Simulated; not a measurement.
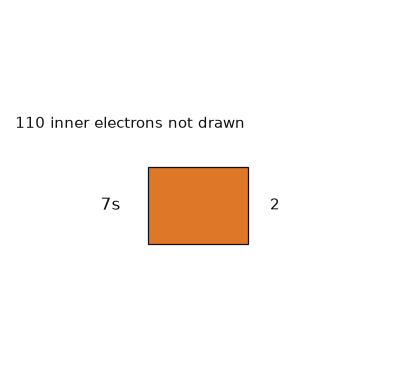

Fig. 1: The outer shells as the input fills them: a box for each of the 2l + 1 orbitals, shaded by the share of the shell that is filled, with the electron count at the right.

Atomic calculation, with input and output: Cn

- system: Cn, configuration [Rn] 5f14 6d10 7s2.
- method: scalar-relativistic Kohn-Sham, BLYP, spin-polarised, spherical densities, finite nucleus (a radial solver)

**Input**
```
Z 112
configuration [Rn] 5f14 6d10 7s2
relativity scalar-relativistic
functional b88,lyp
spin polarised
nucleus finite rms 6.0716 fm
c 137.035999084
history 1
mixing 0.2
max_iterations 60
```

Energies in input and log are in hartree, lengths in bohr (the nuclear radius in fm).

Launched within a batch (the task file carries these settings):
```bash
python <driver script> task.json out
```

**Output**
```
1s      1   1.0000       -7061.74983340
2s      1   1.0000       -1437.34646673
2p      1   3.0000       -1080.08401926
3s      1   1.0000        -384.94391680
3p      1   3.0000        -289.63784188
3d      1   5.0000        -231.70368563
4s      1   1.0000        -109.68318310
4p      1   3.0000         -78.84924144
4d      1   5.0000         -56.81189777
4f      1   7.0000         -36.34836228
5s      1   1.0000         -28.25283771
5p      1   3.0000         -17.99477117
5d      1   5.0000          -9.98085522
5f      1   7.0000          -2.65815897
6s      1   1.0000          -4.98117838
6p      1   3.0000          -2.24256944
6d      1   5.0000          -0.29188330
7s      1   1.0000          -0.33718711
1s      2   1.0000       -7061.74983340
2s      2   1.0000       -1437.34646673
2p      2   3.0000       -1080.08401926
3s      2   1.0000        -384.94391680
3p      2   3.0000        -289.63784188
3d      2   5.0000        -231.70368563
4s      2   1.0000        -109.68318310
4p      2   3.0000         -78.84924144
4d      2   5.0000         -56.81189777
4f      2   7.0000         -36.34836228
5s      2   1.0000         -28.25283771
5p      2   3.0000         -17.99477117
5d      2   5.0000          -9.98085522
5f      2   7.0000          -2.65815897
6s      2   1.0000          -4.98117838
6p      2   3.0000          -2.24256944
6d      2   5.0000          -0.29188330
7s      2   1.0000          -0.33718711
Etot -46910.72855235868
Ekin 62075.09046657197
Encl -125020.5040203192
Eh 16718.954827611702
Exc -684.2698262231531
err 1.470275021934625e-05
it 60
```

**What the run reported**

| quantity | value |
| --- | --- |
| outcome | not converged |
| total energy | −46910.7286 hartree |
| kinetic energy | 62075.0905 hartree |
| electron–nucleus energy | −125020.5040 hartree |
| Hartree energy | 16718.9548 hartree |
| exchange–correlation energy | −684.269826 hartree |
| SCF iterations | 60 |
| hardware | 1 thread of Intel Xeon, 163 GiB of memory available, shared host |
| wall time | 1.1 s |

**What went wrong**

A numerical setting was moved from its usual value: mixing history nhist = 1, mixing factor beta = 0.2. The run did not meet its convergence test in 60 iterations, so its last values are not results.
